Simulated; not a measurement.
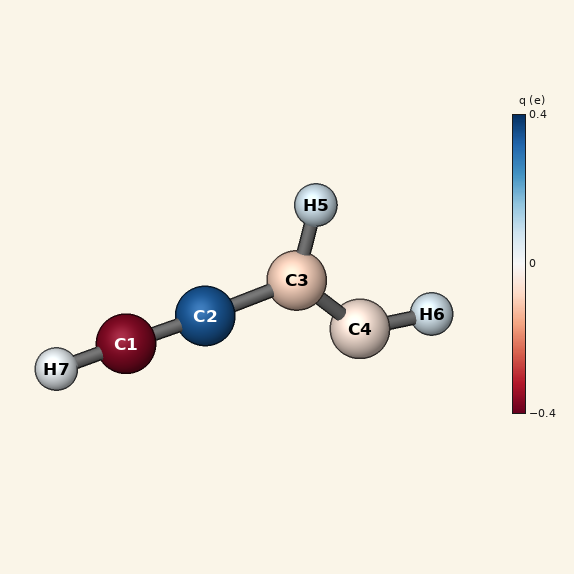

Atoms are coloured by their Mulliken charges. The species is neutral and a spin doublet. The geometry was computed by an optimisation with PBE-D4/def2-SVP. No frequency run is at hand to confirm it as a minimum. Level of theory: UKS PBE-D4/def2-SVP.

Give the Mulliken charges atom by atom.

| atom | value (e) |
| --- | --- |
| C1 | −0.37 |
| C2 | 0.34 |
| C3 | −0.09 |
| C4 | −0.05 |
| H5 | 0.08 |
| H6 | 0.07 |
| H7 | 0.03 |

Mulliken values depend strongly on the basis set and can even reverse the polarity of a bond.

A run of the calculation behind this (7 atoms in its input) took 18 s (wall time) on 2 threads of Intel Xeon Platinum 8259CL. The host was shared with other jobs. The program was a development build.
